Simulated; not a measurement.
# Bi9Sb7: band edges up the ladder

Aim: the gap, band edges and levels at named points of Bi9Sb7.

Method: DFT PBE+D3(BJ), scalar-relativistic, plane waves, PAW.

That is the level of the relaxation; later steps name their own.

### 1 The starting structure

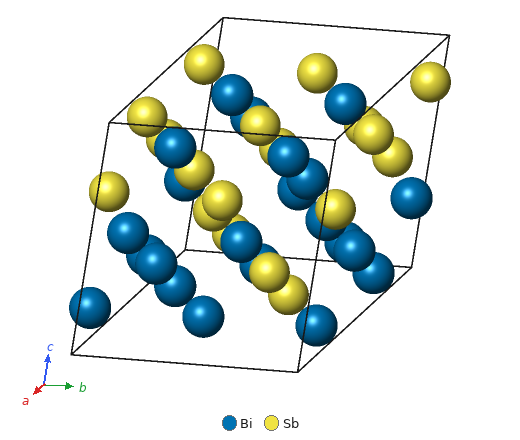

The starting structure, seen slightly off an axis (bismuth blue, antimony yellow). The cell drawn here is the conventional one.

As a file:

```cif
data_structure
_symmetry_space_group_name_H-M 'Cm'
_symmetry_Int_Tables_number 8
_cell_length_a 15.3760
_cell_length_b 8.8773
_cell_length_c 9.2571
_cell_angle_alpha 90.000
_cell_angle_beta 123.619
_cell_angle_gamma 90.000
_cell_volume 1052.23
loop_
_atom_site_label
_atom_site_type_symbol
_atom_site_symmetry_multiplicity
_atom_site_Wyckoff_symbol
_atom_site_fract_x
_atom_site_fract_y
_atom_site_fract_z
_atom_site_occupancy
Bi1 Bi 2 a 0.11700 0.50000 0.85100 1
Bi2 Bi 2 a 0.11700 0.00000 0.85100 1
Bi3 Bi 4 b 0.86700 0.75000 0.35100 1
Sb1 Sb 4 b 0.36700 0.25000 0.85100 1
Sb2 Sb 2 a 0.11700 0.50000 0.35100 1
Bi4 Bi 2 a 0.61700 0.50000 0.35100 1
Sb3 Sb 2 a 0.38300 0.50000 0.64900 1
Bi5 Bi 2 a 0.88300 0.50000 0.64900 1
Bi6 Bi 4 b 0.13300 0.75000 0.14900 1
Sb4 Sb 4 b 0.13300 0.75000 0.64900 1
Bi7 Bi 2 a 0.88300 0.00000 0.14900 1
Sb5 Sb 2 a 0.88300 0.50000 0.14900 1
```

### 2 Quick check of gap, pressure and forces

File input.yaml:

```yaml
crystal:
  lattice:
    - [8.87734928, 0.0, 0.0]
    - [4.43867464, -7.68801, 0.0]
    - [4.43867464, -2.56267, -7.70871036]
  atoms:
    - { symbol: Bi, position: [0.117, 0.617, 0.149] }
    - { symbol: Bi, position: [0.117, 0.117, 0.149] }
    - { symbol: Bi, position: [0.117, 0.617, 0.649] }
    - { symbol: Bi, position: [0.117, 0.117, 0.649] }
    - { symbol: Sb, position: [0.617, 0.617, 0.149] }
    - { symbol: Sb, position: [0.617, 0.117, 0.149] }
    - { symbol: Sb, position: [0.617, 0.617, 0.649] }
    - { symbol: Bi, position: [0.617, 0.117, 0.649] }
    - { symbol: Sb, position: [0.383, 0.883, 0.351] }
    - { symbol: Bi, position: [0.383, 0.383, 0.351] }
    - { symbol: Bi, position: [0.383, 0.883, 0.851] }
    - { symbol: Bi, position: [0.383, 0.383, 0.851] }
    - { symbol: Sb, position: [0.883, 0.883, 0.351] }
    - { symbol: Sb, position: [0.883, 0.383, 0.351] }
    - { symbol: Bi, position: [0.883, 0.883, 0.851] }
    - { symbol: Sb, position: [0.883, 0.383, 0.851] }
basis:
  ecutwfc: 420
kpoints:
  mp_grid: { grid: [3, 3, 6] }
hamiltonian:
  xc: pbe
  dispersion: d3bj
scf:
  occupations: { method: gaussian, width: 0.1 }
output:
  forces: true
  stress: true
  eigenvalues: true
```

Command:

```
> dft run input.yaml --threads 4 --pin off --max-ram 10240MiB --backend cpu --events-out ev --progress --plain --runs-dir out
```

The program printed, shortened:

```text
[...]
SCF converged after 8 iterations
Free energy (F): -156967.509727 eV
[...]
E sigma→0 (E₀):  -156967.500511 eV
Entropy (-TS):   -0.018431 eV (-1.152 meV/atom)
Fermi energy:    9.849579 eV
[...]
--- Forces (eV/Å), atoms counted from 1 ---
  atom   1  Bi    -0.30079842    -0.17366605     0.06646258
  atom   2  Bi    -0.07908132    -0.04565762    -0.07728733
  atom   3  Bi    -0.29745580     0.07297117     0.39133791
  atom   4  Bi    -0.08553301    -0.29408986     0.39133791
  atom   5  Sb     0.27663084    -0.09132574    -0.27487724
  atom   6  Sb     0.05922500     0.28523221    -0.27487724
  atom   7  Sb     0.27002429     0.15589859     0.01558859
  atom   8  Bi     0.07956168     0.04593496     0.60136576
[...]
--- Stress (GPa, compression-positive) ---
        0.304244       0.013214      -0.032038
        0.013214       0.288986      -0.018497
       -0.032038      -0.018497      -0.033143
  P = ⅓ Tr σ = 0.1867 GPa (1.867 kbar)
--- Band table (eV; the first three rows and the last of 20) ---
[...]
```

It took 28 s on 4 threads of Intel Xeon Platinum 8488C (Sapphire Rapids), shared host; peak memory 2.3 GiB.

From the probe: pressure 0.2 GPa, largest force 0.61 eV/Å, gap on this mesh none (metal). With stress or forces this large, a rough relaxation on a coarse mesh goes ahead of the careful one.

### 3 A loose first relaxation

Edit input.yaml of step 2 so:

```diff
@@ -35 +35,6 @@
   eigenvalues: true
+relax:
+  adjacent_minimum: "off"
+  f_tol: 0.05
+  max_steps: 80
+  cell: { stress_tol: 0.5 }
```

Command:

```
> dft run input.yaml --threads 4 --pin off --max-ram 10240MiB --backend cpu --events-out ev --progress --plain --runs-dir out
```

The program printed:

```text
Warning: RAYON_NUM_THREADS=4 ignored (pool sized by the plan → 4); use --threads N
Engine: dft, x86_64-unknown-linux-gnu
Pseudopotentials: kind: paw
Pseudopotential: Bi, paw, valence charge 15, recommended cutoff 420 eV (normal), Bi.paw
Pseudopotential: Sb, paw, valence charge 15, recommended cutoff 420 eV (normal), Sb.paw
Functional definition: PBE
  parameter kappa = 0.804
  parameter beta = 0.06672455060314922
  exchange = pbe_x(kappa = kappa, mu = beta*pi^2/3)
  correlation = pbe_c(beta = beta)
Crystal: 16 atoms, lattice volume = 526.113 Å³
Basis set: ecut = 420 eV, 10333 PW (Γ), exchange–correlation on 120×120×128 points (8 copies of the dense FFT grid, shifted against one another)
Bands: 144, of which v1, the nominal top of the filled ones, is band 120 counted from 1 (119 counted from 0)
Symmetry: 2 space group operations
Space group: Cm (ITA 8), of the structure as read, at distance tolerance 8.1e-5 Å
k-points: 20 of 54 (time reversal used)
Non-local potential: Bi, projectors of the file, l = 0: 2, l = 1: 2, l = 2: 2, l = 3: 2
Non-local potential: Sb, projectors of the file, l = 0: 2, l = 1: 2, l = 2: 2, l = 3: 2
PAW form: soft (Blöchl's): semilocal exchange-correlation on the pseudo side does not see the compensation charge
PAW one-centre angular grid: Bi, 590 points (default); XC on 64 Gauss nodes
PAW one-centre angular grid: Sb, 590 points (default); XC on 64 Gauss nodes
Initial density: superposition of atomic densities (neutral atoms: chi_scale 0, normalization atom), corrected by the library's trained network
Initial wavefunctions: pseudopotential atomic-orbital guess
Functional: x = pbe(κ = 0.804, μ = 0.2195149727645171), c = pbe(β = 0.06672455060314922)
SCF iter   1: F=—  HF=-156967.516013 eV  |F-HF|=—  |Δ(HF+E_count)|=         —  Δρ=1.16e-3  dr2=1.93e-2  ethr=1.77e-3  ⟨swp⟩=6.2  Hψ=11717  notcnv=0  defer=8
preconditioner: auto → Kerker (q_TF=auto, 2.394 Å⁻¹)  [metal: Δε(μ)=0.019 eV  Ē_g=8.080 eV  σ=0.100 eV  W_gap=0.11  n_scr=118 (ndim 8)  ℏωp=14.5 eV  f_vac=0.002  D(μ)=3.63/eV (n_scr^D=14)]
SCF iter   2: F=—  HF=-156967.510752 eV  |F-HF|=—  |Δ(HF+E_count)|=   5.26e-3  Δρ=7.49e-4  dr2=9.41e-3  ethr=8.05e-6  ⟨swp⟩=2.0  Hψ=4505  notcnv=0  defer=9
SCF iter   3: F=—  HF=-156967.510259 eV  |F-HF|=—  |Δ(HF+E_count)|=   4.93e-4  Δρ=3.15e-4  dr2=1.04e-3  ethr=3.92e-6  ⟨swp⟩=2.0  Hψ=3128  notcnv=0  defer=9
SCF iter   4: F=—  HF=-156967.509970 eV  |F-HF|=—  |Δ(HF+E_count)|=   2.88e-4  Δρ=1.57e-4  dr2=2.15e-4  ethr=4.32e-7  ⟨swp⟩=2.0  Hψ=3304  notcnv=0  defer=9
SCF iter   5: F=—  HF=-156967.509945 eV  |F-HF|=—  |Δ(HF+E_count)|=   2.58e-5  Δρ=5.16e-5  dr2=2.28e-5  ethr=8.95e-8  ⟨swp⟩=2.0  Hψ=4956  notcnv=0  defer=9
SCF iter   6: F=—  HF=-156967.509726 eV  |F-HF|=—  |Δ(HF+E_count)|=   2.19e-4  Δρ=1.31e-5  dr2=1.58e-6  ethr=9.51e-9  ⟨swp⟩=2.0  Hψ=4815  notcnv=0  defer=9
SCF iter   7: F=—  HF=-156967.509727 eV  |F-HF|=—  |Δ(HF+E_count)|=   7.56e-7  Δρ=3.71e-6  dr2=1.62e-7  ethr=6.60e-10  ⟨swp⟩=2.0  Hψ=4499  notcnv=0  defer=9
SCF iter   8: F=-156967.509727 eV  HF=-156967.509727 eV  |F-HF|=1.33e-8  |Δ(HF+E_count)|=   4.68e-8  Δρ=1.70e-6  dr2=2.83e-8  ethr=4.17e-11  ⟨swp⟩=10.7  Hψ=12803  notcnv=0
SCF 1 converged in 8 iterations: F = -156967.509727 eV  dr2 = 2.83e-8
relax step   1: F+E_penalty+E_count = -156967.50972667 eV  Δ(F+E_penalty+E_count) = +0.000e0 eV  max|allowed force component| = 6.014e-1 eV/Å  Δτ_max = 0.0000 Å  P = +0.187 GPa  Ω = 526.113 Å³  (8 SCF iters, dr2 threshold 1.00e-7 eV, accepted)
[... 14 lines left out ...]
relax step   2: F+E_penalty+E_count = -156967.39591233 eV  Δ(F+E_penalty+E_count) = +1.138e-1 eV  max|allowed force component| = 6.200e-1 eV/Å  Δτ_max = 0.1381 Å  P = -0.266 GPa  Ω = 528.070 Å³  energy of the carried Pulay correction = -3.813e-4 eV  (7 SCF iters, dr2 threshold 1.60e-6 eV, rejected (line search))
[... 14 lines left out ...]
relax step   3: F+E_penalty+E_count = -156967.68568814 eV  Δ(F+E_penalty+E_count) = -1.760e-1 eV  max|allowed force component| = 6.159e-2 eV/Å  Δτ_max = 0.0634 Å  P = -0.231 GPa  Ω = 526.358 Å³  energy of the carried Pulay correction = -4.784e-5 eV  (9 SCF iters, accepted)
[... 10 lines left out ...]
relax step   4: F+E_penalty+E_count = -156967.68955441 eV  Δ(F+E_penalty+E_count) = -3.866e-3 eV  max|allowed force component| = 2.697e-2 eV/Å  Δτ_max = 0.0096 Å  P = -0.015 GPa  Ω = 524.105 Å³  energy of the carried Pulay correction = +3.928e-4 eV  (5 SCF iters, dr2 threshold 2.37e-7 eV, accepted)
[... 9 lines left out ...]
relax step   5: F+E_penalty+E_count = -156967.68917880 eV  Δ(F+E_penalty+E_count) = +3.756e-4 eV  max|allowed force component| = 2.698e-2 eV/Å  Δτ_max = 0.0000 Å  P = -0.015 GPa  Ω = 524.105 Å³  stress off target by 4.27e-2 GPa  SCF on the basis re-selected at this cell (its energy is not comparable with the rows above)  (4 SCF iters)
basis re-selected at this cell: Δ(F+E_penalty+E_count) = +3.756e-4 eV, ΔP = +0.000 GPa vs the last step (what re-selecting the basis moved, of the pressure what is left beyond the Pulay correction that the steps carried, after the strain that the cell walked since its last selection, with what the two solves' SCF thresholds leave and, on support functions, any second-order correction that the steps lacked; it is no measure of the basis error at this ecutwfc). This SCF's stress stands 4.27e-2 GPa from its target on what of the cell is left free (relax.cell.stress_tol is 5.00e-1 GPa) and its largest allowed force component is 2.70e-2 eV/Å (relax.f_tol is 5.00e-2 eV/Å): within both
SCF converged after 4 iterations
Free energy (F): -156967.689179 eV
Harris-Foulkes:  -156967.689179 eV  (|F-HF|=2.92e-8)
Internal energy: -156967.671385 eV  (E = F + TS)
E sigma→0 (E₀):  -156967.680282 eV
Entropy (-TS):   -0.017794 eV (-1.112 meV/atom)
Fermi energy:    9.892968 eV
--- Per-component energies (eV) ---
  E_band       = -2140.572800
  E_kinetic    = 4172.159926
  E_local      = -25149.602150  (includes V_loc(G=0)·N_el)
  E_nonlocal   = 7570.602433
  E_hartree    = 9635.978990
  E_xc         = -2330.841179
  E_vxc        = -1972.391301  (∫ρ·V_xc dr)
  E_paw        = -127995.025370  (= ΣΔE_a)
  E_vpaw       = -6033.294625  (= ΣTr[D̂ρ^β])
  E_aug_tail   = -0.003934  (compensation charges beyond the density's cutoff)
  E_ewald      = -22863.502914
  E_disp       = -7.437187  (pairwise vdW)
  E_smearing   = -0.017794  (= −TS)
  E_closure    = 0.000000  (closes the sum)
  Σ components = -156967.689179   (vs F -156967.689179, Δ=0.00e0)
--- Forces (eV/Å), atoms counted from 1 ---
  atom   1  Bi     0.00634429     0.00366288     0.01329631
  atom   2  Bi     0.00789285     0.00455694     0.02697762
  atom   3  Bi     0.01410485     0.00666082    -0.00863647
  atom   4  Bi     0.01282086     0.00888475    -0.00863647
  atom   5  Sb     0.00628018    -0.00798010     0.00998022
  atom   6  Sb    -0.00377088     0.00942884     0.00998022
  atom   7  Sb     0.00841708     0.00485960     0.01798965
  atom   8  Bi    -0.01071327    -0.00618531    -0.01133694
  atom   9  Sb     0.00521938     0.00301341    -0.01159903
  atom  10  Bi    -0.00439566    -0.00253784    -0.01752984
  atom  11  Bi    -0.01322821    -0.01567930     0.00691221
  atom  12  Bi    -0.02019278    -0.00361632     0.00691221
  atom  13  Sb    -0.01098301    -0.00289455    -0.01900816
  atom  14  Sb    -0.00799826    -0.00806429    -0.01900816
  atom  15  Bi     0.01153686     0.00666081     0.00650736
  atom  16  Sb    -0.00133474    -0.00077061    -0.00280157
  max |Σ_I F_I| component: 8.48e-7 eV/Å
--- Stress (GPa, compression-positive) ---
       -0.009068      -0.008545       0.010890
       -0.008545       0.000799       0.006287
        0.010890       0.006287      -0.037236
  P = ⅓ Tr σ = -0.0152 GPa (-0.152 kbar)
--- Band table (eV; the first three rows and the last of 20) ---
  k-point 0: bands = ["-19.2504", "-19.2337", "-19.2088", "-19.1991", "-19.1874", "-19.1797", "-19.1772", "-19.1739", "-19.1678", "-19.1620", "-19.1548", "-19.1466", "-19.1380", "-19.1367", "-19.1255", "-19.1193", "-19.1157", "-19.1109", "-19.1093", "-19.1084", "-19.1067", "-19.1035", "-19.1004", "-19.0966", "-19.0954", "-19.0946", "-19.0908", "-19.0846", "-19.0691", "-19.0686", "-19.0573", "-19.0561", "-19.0463", "-19.0449", "-19.0257", "-13.1030", "-13.0459", "-13.0121", "-13.0048", "-12.9711", "-12.9663", "-12.9623", "-12.9602", "-12.9446", "-12.9436", "-12.9345", "-12.9315", "-12.9265", "-12.9262", "-12.9216", "-12.9185", "-12.9174", "-12.9159", "-12.9133", "-12.9062", "-12.8959", "-12.8784", "-12.8752", "-12.8700", "-12.8696", "-12.8660", "-12.8473", "-12.8377", "-12.8356", "-12.8346", "-12.8226", "-12.8198", "-12.8142", "-12.8131", "-12.7907", "-12.7894", "-12.7805", "-12.7747", "-12.7656", "-12.7583", "-12.7531", "-12.7483", "-12.7109", "-12.6599", "-12.6476", "-3.0911", "-1.6672", "-1.3565", "-1.3308", "-1.2101", "-0.9420", "-0.9241", "-0.4152", "-0.2484", "-0.1046", "0.0893", "0.6306", "1.3460", "1.5150", "1.6995", "3.9338", "4.8815", "4.8866", "4.8969", "6.6182", "6.6290", "6.6412", "6.6806", "6.7048", "6.7066", "8.2129", "8.3825", "8.3925", "8.4882", "8.5001", "8.5774", "8.5813", "8.6851", "8.7213", "9.1545", "9.2046", "9.2154", "9.5505", "9.5757", "9.7402", "9.7508", "9.8087", "9.8951", "10.2895", "10.3098", "10.3300", "10.3336", "10.3690", "10.6558", "10.6856", "10.6916", "10.7769", "12.0019", "12.0615", "12.0646", "12.5133", "12.9056", "12.9134", "14.9124", "14.9398", "14.9591", "15.2754", "15.3416", "15.3630"]
[... 3 lines left out ...]
--- Relaxed structure (4 steps of the walk, 3 accepted, 1 SCFs on fresh bases) ---
  F+E_penalty+E_count = -156967.68917880 eV   max|allowed force component| = 2.698e-2 eV/Å   (the final SCF, on the basis selected at the relaxed cell)
  cell:  # Å, volume = 524.1048 Å³
    - [8.901021881700018, 0.001855570108147202, 0.0035674111470005584]
    - [4.4489039699978505, -7.705727714031162, -1.5399546551704216e-16]
    - [4.446877496666278, -2.5697458896005423, -7.639146644145805]
  atoms:
    - { symbol: Bi, position: [0.10907251686129835, 0.6193624428546205, 0.15220259742946032] }
    - { symbol: Bi, position: [0.11552396568768894, 0.11661487377238114, 0.15124628676754873] }
    - { symbol: Bi, position: [0.11464125934358074, 0.6164976085178034, 0.6438414869221635] }
    - { symbol: Bi, position: [0.11464125934358046, 0.12501964521645217, 0.6438414869221635] }
    - { symbol: Sb, position: [0.6197199749220628, 0.6204921303476234, 0.15098208800673224] }
    - { symbol: Sb, position: [0.6197199749220628, 0.10880580672358153, 0.15098208800673224] }
    - { symbol: Sb, position: [0.6251845078800291, 0.614765982644654, 0.6452835268306624] }
    - { symbol: Bi, position: [0.620454786484433, 0.11886382120146724, 0.6418175711126323] }
    - { symbol: Sb, position: [0.3901321774130242, 0.8805033433820911, 0.34886113582279343] }
    - { symbol: Bi, position: [0.39129918293004184, 0.3799535712326189, 0.3487936746047201] }
    - { symbol: Bi, position: [0.38603242732974136, 0.8748080119762089, 0.8533780842970469] }
    - { symbol: Bi, position: [0.38603242732974136, 0.38578147639700267, 0.8533780842970469] }
    - { symbol: Sb, position: [0.8753248978502668, 0.8867262473719725, 0.3528942939470223] }
    - { symbol: Sb, position: [0.8753248978502667, 0.38505456083073814, 0.3528942939470224] }
    - { symbol: Bi, position: [0.8806212959656043, 0.8804472876509511, 0.8584841287324938] }
    - { symbol: Sb, position: [0.8762744478865777, 0.3863031898798327, 0.8511191723537566] }
```

Wall time 3.2 min (4 threads of Intel Xeon Platinum 8488C (Sapphire Rapids), shared host); peak memory 2.4 GiB.

The steps of the relaxation:

| step | energy from step 1 (eV/cell) | largest force component (eV/Å) | pressure (GPa) | volume (Å³) |
| --- | --- | --- | --- | --- |
| 1 | 0.0000 | 0.6014 | 0.19 | 526.11 |
| 2 | 0.1138 | 0.6200 | -0.27 | 528.07 |
| 3 | -0.1760 | 0.0616 | -0.23 | 526.36 |
| 4 | -0.1798 | 0.0270 | -0.02 | 524.10 |
| 5 | -0.1795 | 0.0270 | -0.02 | 524.10 |

Step 1 is the start. Step 5 repeats the geometry before it on a plane-wave basis chosen anew for that cell, so its energy need not be comparable with the rows above. Step 2 was tried and not accepted.

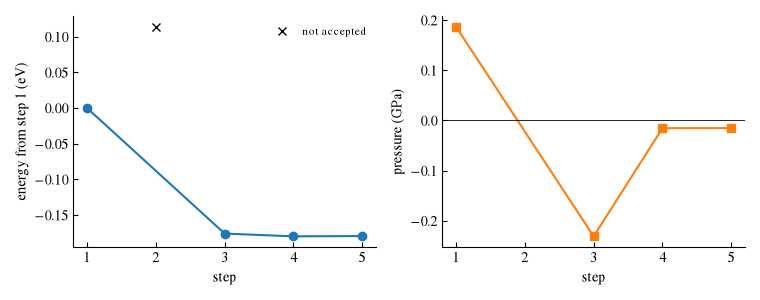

Energy and pressure along the relaxation.

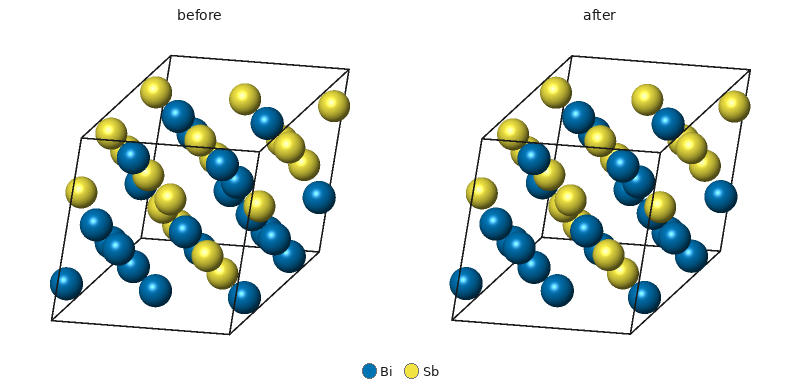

Before and after, at one scale.

Lengths and angles in the start's conventional setting:

|  | before | after | change |
| --- | --- | --- | --- |
| a (Å) | 15.376 | 15.419 | +0.3 % |
| b (Å) | 8.877 | 8.898 | +0.2 % |
| c (Å) | 9.257 | 9.212 | -0.5 % |
| β (°) | 123.62 | 123.97 | +0.3 % |
| volume (Å³/atom) | 32.88 | 32.76 | -0.4 % |
| shortest distance (Å) | 2.999 | 2.922 | -2.5 % |
| space group (0.01 Å) | Cm | Cm | same |

The run keeps the 2 symmetry operations of the start, so it could not have lowered the symmetry.

[end of part 1 of 2]
